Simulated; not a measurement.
# Band structure of 1T-ZnBr₂ 6 layers

1T-ZnBr₂ 6 layers, a = 3.744 Å in the plane. The plot shows bands taken from a PBE calculation by the program (a plane-wave cutoff of 420 eV and 18 × 18 × 1 k-points). Zero is the top of the valence band.

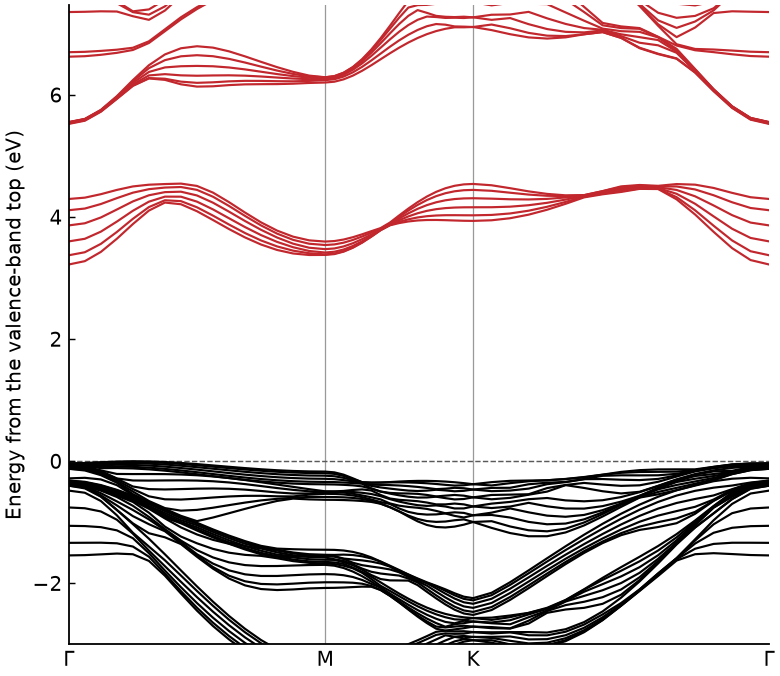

**Where on the path is the highest filled state?** Between Γ and M (about 25 % of the way from Γ).

**Where is the bottom of the conduction band?** At Γ.

**Is the gap on this path direct, and how large is it?** Indirect, 3.22 eV; the smallest vertical gap is 3.26 eV.

PBE as a rule gives too small a gap, so the measured one is probably larger. Spin–orbit coupling isn't included.

Cost of the run (SCF, bands and DOS, PBE-D3(BJ), ZnBr2, 18 atoms, k-mesh 18×18×1, cutoff 420 eV): 3.5 min of wall time on 4 threads of Arm Neoverse V1, shared host.
